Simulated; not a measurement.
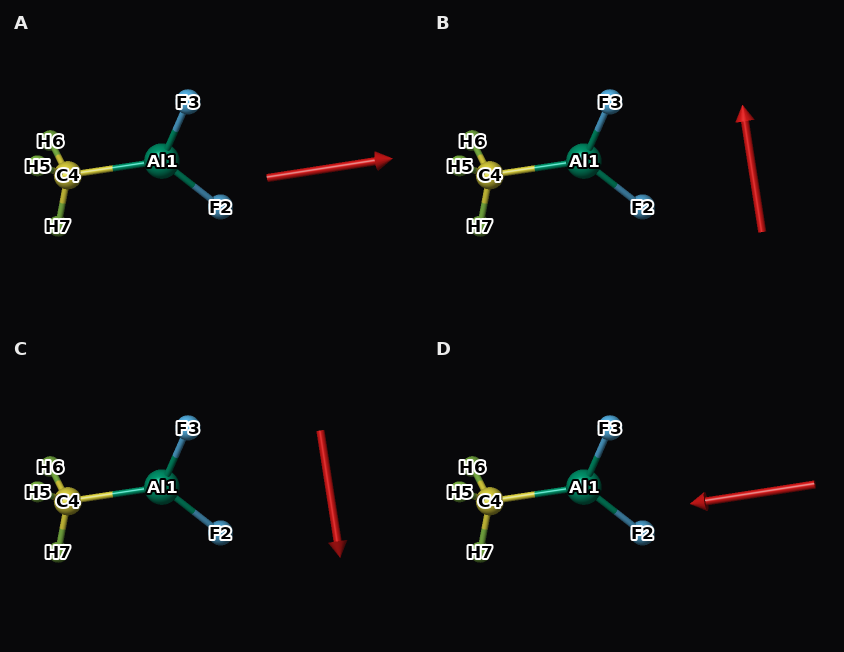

The same molecule four times, each with an arrow. Computed geometry: PBE0-D4/def2-TZVP optimisation. Properties computed with RKS PBE0-D4/def2-TZVP.

Which arrow points along the dipole moment, from the negative to the positive end?

Answer. D. The dipole moment is 2.25 D; it points from the side of F2, F3 to the side of H5, H6, H7 (the outermost atoms at the two ends).

The PBE0-D4/def2-TZVP vibrational analysis behind this (7 atoms in its input) took 67 s on 4 threads of AMD EPYC. The host was shared with other jobs. The program was a development build.
